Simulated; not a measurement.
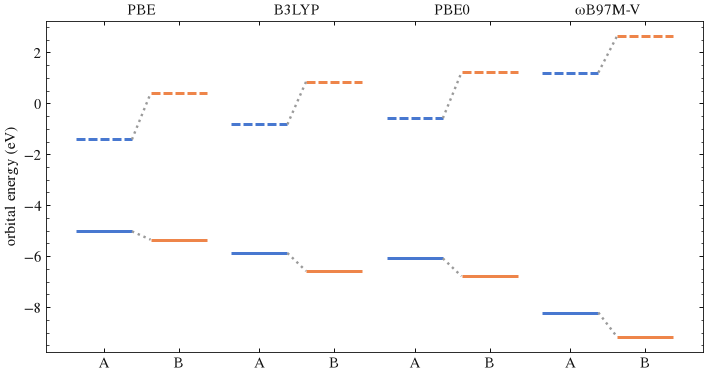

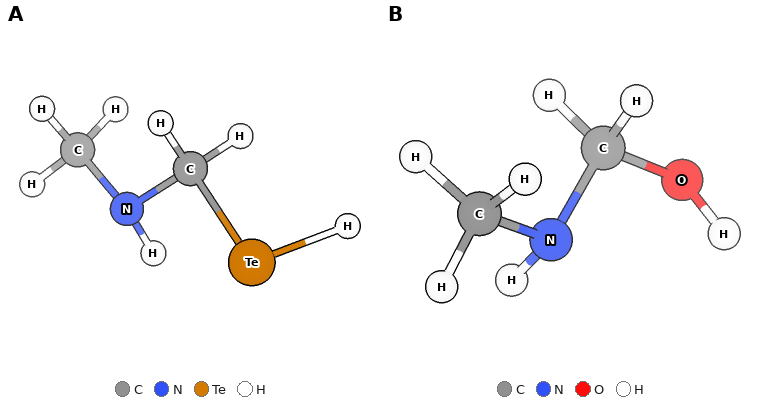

One change: A, C₂H₇NTe (SMILES CNC[TeH]), becomes B, C₂H₇NO (SMILES CNCO). TeH on C is replaced by OH. HOMO (solid) and LUMO (dashed) computed in def2-TZVPP at PBE0-D4/def2-TZVP geometries, both minima by their frequencies, gas phase. Empty levels above zero depend strongly on the basis.

Q: What does the change do to HOMO and LUMO?

A: PBE: the HOMO falls by 0.33 eV, the LUMO rises by 1.81 eV, and the separation goes from 3.61 to 5.74 eV. B3LYP: the HOMO falls by 0.71 eV, the LUMO rises by 1.68 eV, and the separation goes from 5.05 to 7.43 eV. PBE0: the HOMO falls by 0.70 eV, the LUMO rises by 1.80 eV, and the separation goes from 5.50 to 8.00 eV. ωB97M-V: the HOMO falls by 0.95 eV, the LUMO rises by 1.43 eV, and the separation goes from 9.42 to 11.80 eV.

Q: Do the functionals agree on the effect?

A: They agree on the direction for both levels; the HOMO shift lies between −0.95 and −0.33 eV and the LUMO shift between 1.43 and 1.81 eV, while the separations themselves differ by up to 6.1 eV between functionals.

Caveats: core potentials past krypton; spin-orbit coupling is left out, and with Te it can shift these values; one conformer of each flexible molecule.
